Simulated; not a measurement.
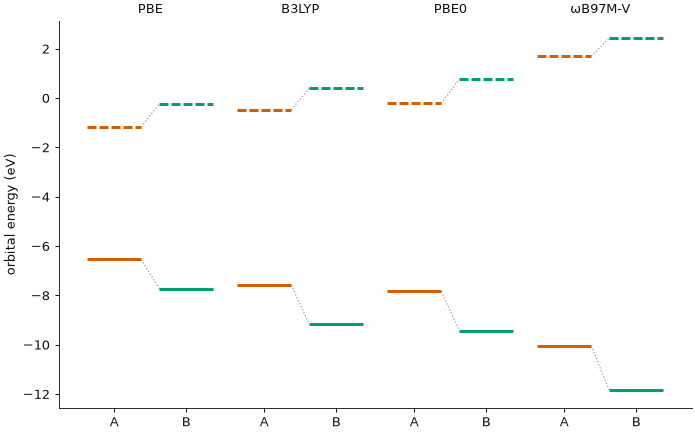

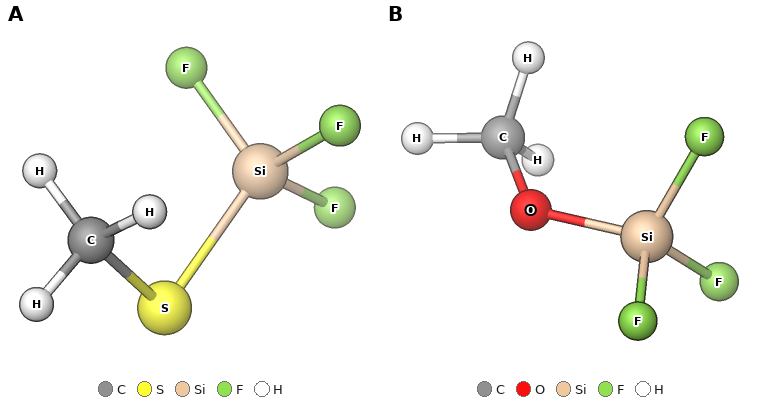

One change: A, CH₃F₃SSi (SMILES CS[Si](F)(F)F), becomes B, CH₃F₃OSi (SMILES CO[Si](F)(F)F). CH₃S (bound through S) on Si is replaced by CH₃O (bound through O). HOMO (solid) and LUMO (dashed) computed in def2-TZVPP at PBE0-D4/def2-TZVP geometries, both minima by their frequencies, gas phase. Empty levels above zero depend strongly on the basis.

What does the change do to HOMO and LUMO?

Answer. PBE: the HOMO falls by 1.19 eV, the LUMO rises by 0.95 eV, and the separation goes from 5.38 to 7.52 eV. B3LYP: the HOMO falls by 1.59 eV, the LUMO rises by 0.87 eV, and the separation goes from 7.11 to 9.58 eV. PBE0: the HOMO falls by 1.59 eV, the LUMO rises by 0.98 eV, and the separation goes from 7.62 to 10.19 eV. ωB97M-V: the HOMO falls by 1.81 eV, the LUMO rises by 0.73 eV, and the separation goes from 11.74 to 14.27 eV.

Do the functionals agree on the effect?

Answer. They agree on the direction for both levels; the HOMO shift lies between −1.81 and −1.19 eV and the LUMO shift between 0.73 and 0.98 eV, while the separations themselves differ by up to 6.8 eV between functionals.
